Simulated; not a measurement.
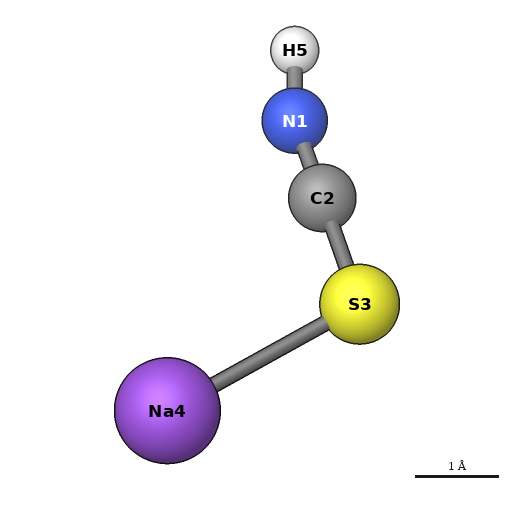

Atoms carry their numbers in the input. State: charge +1, singlet. The geometry was computed by an optimisation with PBE0-D4/def2-TZVP. No frequency run is at hand to confirm it as a minimum.

What are the angles C2–N1–H5, N1–C2–S3, C2–S3–Na4?

| angle | degrees |
| --- | --- |
| C2–N1–H5 | 163.2 |
| N1–C2–S3 | 179.8 |
| C2–S3–Na4 | 104.0 |

The PBE0-D4/def2-TZVP run behind this (5 atoms in its input) took 28 s of wall time on 2 threads of Arm Neoverse V1. The host was shared, and the program was a development build.
